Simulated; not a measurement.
```yaml
atoms:
  - { symbol: N, position_ang: [-0.2464, -0.2428, -2.2203] }
  - { symbol: H, position_ang: [0.5125, 0.3445, -2.5434] }
  - { symbol: H, position_ang: [-0.1489, -1.1368, -2.6856] }
  - { symbol: H, position_ang: [-1.1073, 0.1737, -2.5530] }
```

Geometry: PBE0-D4/def2-TZVP.

Level of theory: RKS PBE0-D4/def2-TZVPPD.

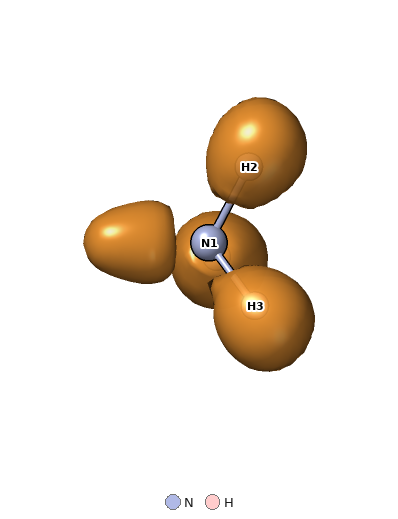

NH₃. Isosurface of the ELF at 0.9 (orange), seen at an oblique angle. Core shells and regions of very low density are left out.

**Describe the localisation domains.**

The surface consists of three regions around hydrogen nuclei and one lobe on N, pointing away from the bonds (lone pairs).

Values along some short contacts:
N–H (1.01 Å): the ELF climbs to about 1 towards the hydrogen, as it does in any bond to H: a covalent bond by its length.

Timing: the PBE0-D4/def2-TZVPPD run behind this (4 atoms in its input) took 0.2 s of wall time on 4 threads of Arm Neoverse V2. The host was shared with other jobs. The program was a development build.
